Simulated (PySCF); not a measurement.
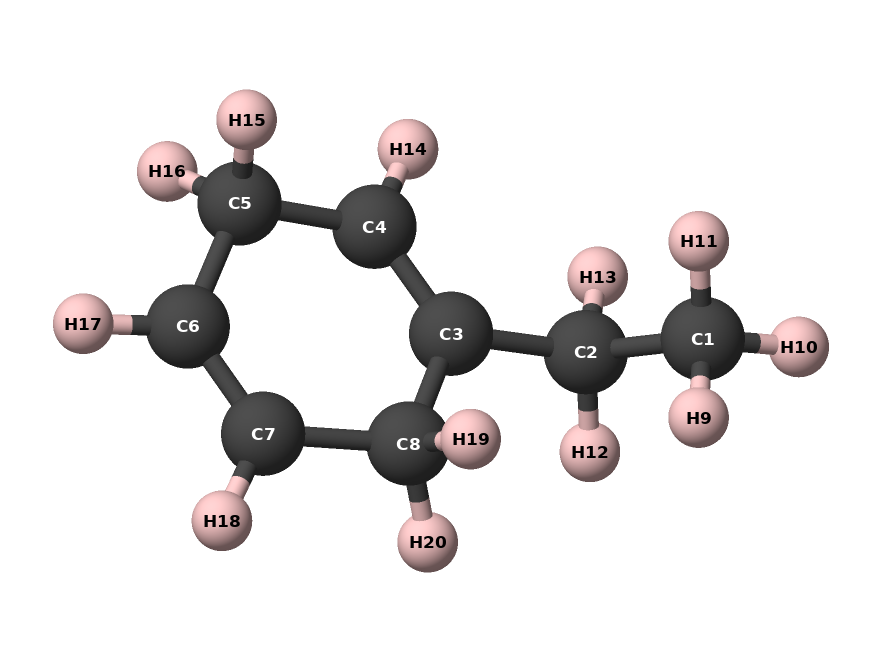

Every bond is drawn as one stick. The computed structure is the end point of a GFN2-xTB optimisation. No frequency run is at hand to confirm it as a minimum. Method: PBE0/pcSseg-1 (PySCF 2.14.0).

List the Mayer bond orders of C1–C2, C2–C3, C3–C4, C3–C8, C4–C5, C5–C6, C6–C7, C7–C8 (bonds between heavy atoms, one of each equivalent set).

```json
{"bond": "C1–C2", "Mayer order": "1.04", "length (Å)": "1.530"}
{"bond": "C2–C3", "Mayer order": "1.06", "length (Å)": "1.504"}
{"bond": "C3–C4", "Mayer order": "1.89", "length (Å)": "1.324"}
{"bond": "C3–C8", "Mayer order": "1.01", "length (Å)": "1.503"}
{"bond": "C4–C5", "Mayer order": "1.06", "length (Å)": "1.497"}
{"bond": "C5–C6", "Mayer order": "1.05", "length (Å)": "1.496"}
{"bond": "C6–C7", "Mayer order": "1.94", "length (Å)": "1.320"}
{"bond": "C7–C8", "Mayer order": "1.06", "length (Å)": "1.496"}
```

Time and hardware: the PBE0/pcSseg-1 NMR shielding run behind this (20 atoms in its input) took 29 s on one thread (processor not recorded).
